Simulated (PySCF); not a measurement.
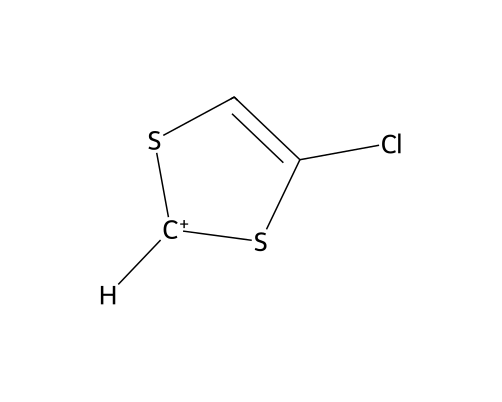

The picture comes from a calculation with PySCF.

2D structure. The species has charge +1 and is a spin singlet.

Write the SMILES.

Answer. Clc1cs[cH+]s1

What is the molecular formula?

Answer. C3H2ClS2, charge +1.

An optimisation with PBE0-D3(BJ)/def2-SVP gave a structure of which point group?

Answer. Cs.

The PBE0-D3(BJ)/def2-SVP geometry optimisation behind this (8 atoms in its input) needed 34 s of wall time on one thread (processor not recorded).
